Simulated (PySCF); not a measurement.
## Electronic structure of C6H8N2S (SMILES Cc1nnc(C2CC2)s1) in real space

```xyz
17

C     3.3805   -0.7442    0.0862
C     2.0137   -0.2496   -0.1794
N     1.6616    0.4313   -1.2055
N     0.3807    0.7719   -1.2292
C    -0.2963    0.3622   -0.2165
C    -1.7156    0.6155   -0.0239
C    -2.2639    0.8148    1.3670
C    -2.5857   -0.4339    0.6223
S     0.6807   -0.5504    0.9323
H     3.7551   -0.3328    1.0228
H     4.0310   -0.4400   -0.7289
H     3.3834   -1.8305    0.1672
H    -2.1367    1.2042   -0.8286
H    -1.5679    0.7542    2.1904
H    -3.0357    1.5570    1.4978
H    -3.5826   -0.5663    0.2318
H    -2.1093   -1.3515    0.9338
```

Geometry: GFN2-xTB.

Method: PBE0/pcSseg-1, SCF density, gas phase, non-relativistic in PySCF.

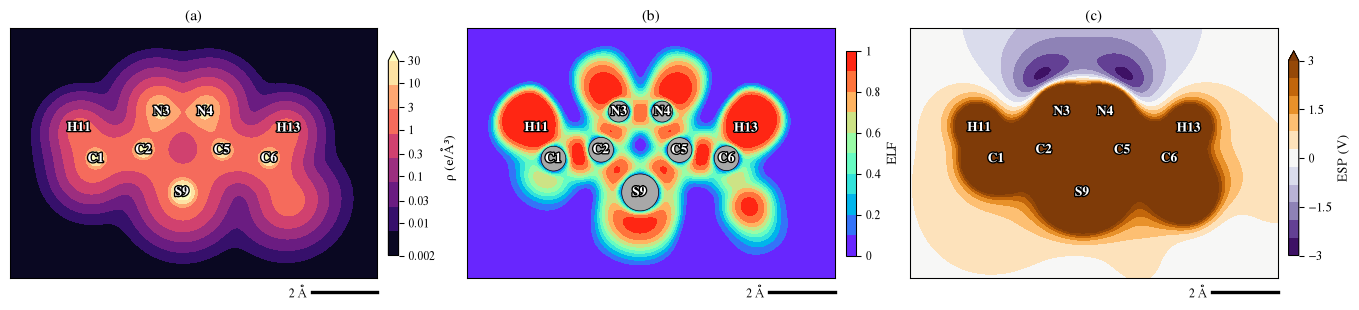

Figure 1. (a) total electron density; (b) electron localisation function; (c) electrostatic potential on the plane of atoms C1, C2 and S9. Grey discs cover the atomic cores in the ELF map.

Question: What do the fields say about this system?

Answer: Atoms in the plane: C, N, S and H.
C–N (1.28 Å): ρ at the midpoint is about 2.7 e/Å³; the ELF peaks at about 0.90 between the atoms, as expected for localised, covalent bonding.
N–N (1.33 Å): ρ is about 2.6 e/Å³ halfway; the ELF peaks at about 0.90 between the atoms, as expected for a covalent bond.
C–C (1.45 Å): ρ at the midpoint is about 1.9 e/Å³; the ELF peaks at about 0.95 between the atoms, as expected for localised, covalent bonding.
C–S (1.76 Å): ρ at the midpoint is about 1.4 e/Å³; the ELF peaks at about 0.90 between the atoms; localised, covalent bonding.
C–H (1.09 Å): the density is about 2 e/Å³ at the midpoint; the ELF climbs to about 1 towards the hydrogen, as it does in any bond to H; an ordinary covalent bond to hydrogen.
The ELF also peaks beside S9, N3 and N4, away from the bonds: lone-pair regions.
In this plane, outside the dense part of the molecule, the potential is most negative (−2.6 V) near N4.

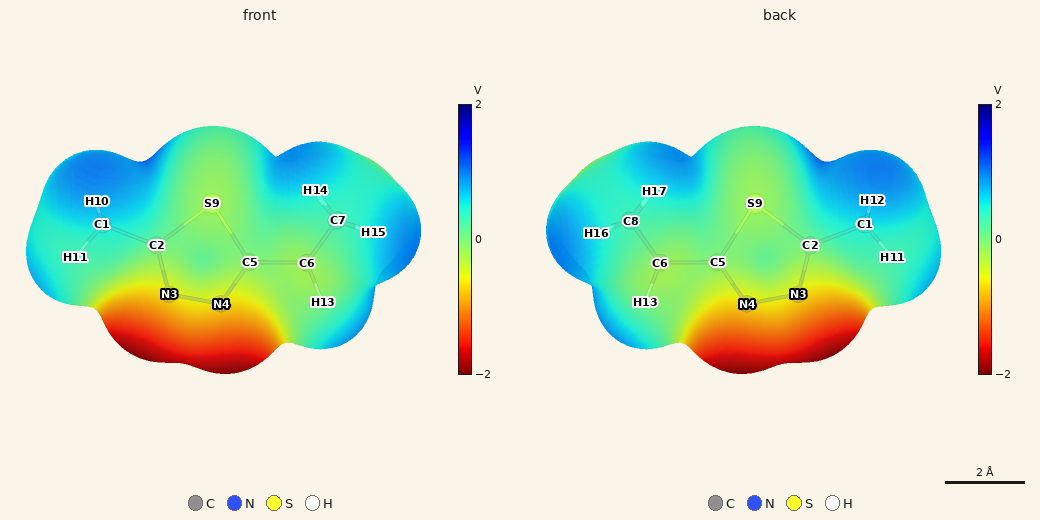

Figure 2. The electrostatic potential painted on the density surface at 0.002 e/bohr³, seen from the front and from behind; red is negative and blue positive.

Question: Which sites attract a positive test charge, and which a negative one?

Answer: A positive charge is drawn to the negative regions and a negative charge to the positive ones. The most negative region (about −1.9 V) lies over N3 and N4, the most positive (about +1.0 V) over the C, H and S atoms.

Question: What dipole moment does the calculation give?

Answer: Its dipole moment is 3.29 D.

Time and hardware: the PBE0/pcSseg-1 NMR shielding run behind this (17 atoms in its input) took 35 s (wall time) on one thread of Arm Neoverse V2, with a peak memory of 0.87 GiB. The host was shared with other jobs.
